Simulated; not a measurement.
# MoTe₂: zone-centre modes as displacements

A single layer of MoTe₂ with a hexagonal cell, 3.6 Å from its lowest to its highest nuclei. The arrows show how the atoms move in three of the vibrations at the zone centre; half a period later all arrows turn round. Modes computed with PBEsol by linear response.

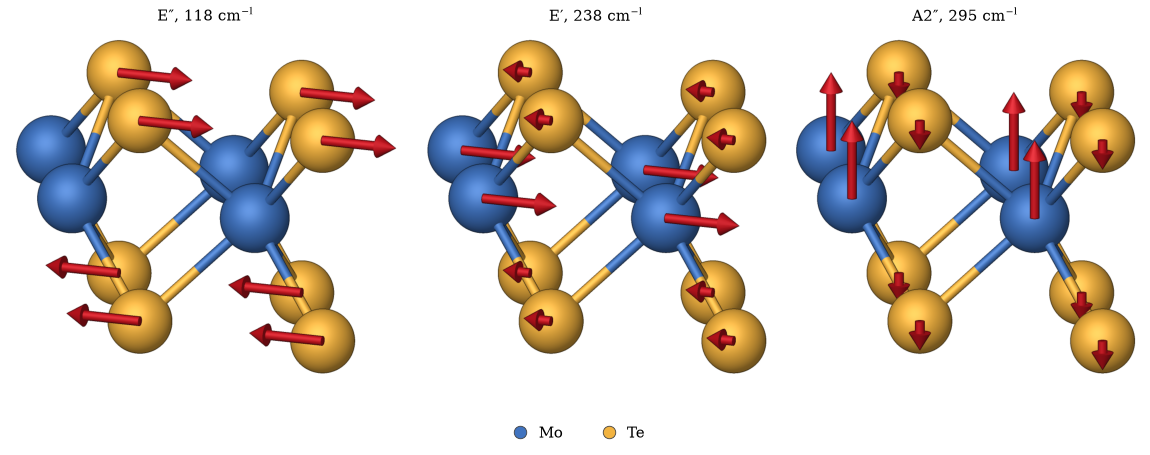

The E″ mode at 118 cm⁻¹ is twofold, so the motion can also point elsewhere; in it only Te atoms move. The E′ mode at 238 cm⁻¹ is twofold, so the motion can also point elsewhere; in it Mo has 73 % of the kinetic energy. It absorbs infrared light. The A2″ mode at 295 cm⁻¹: Mo has 73 % of the kinetic energy.

Measured cost: 8.3 min on 8 threads of Arm Neoverse V2, shared host (DFPT phonons and Raman tensors, PBEsol, Te2Mo, 3 atoms, k-mesh 12×12×1, cutoff 420 eV).
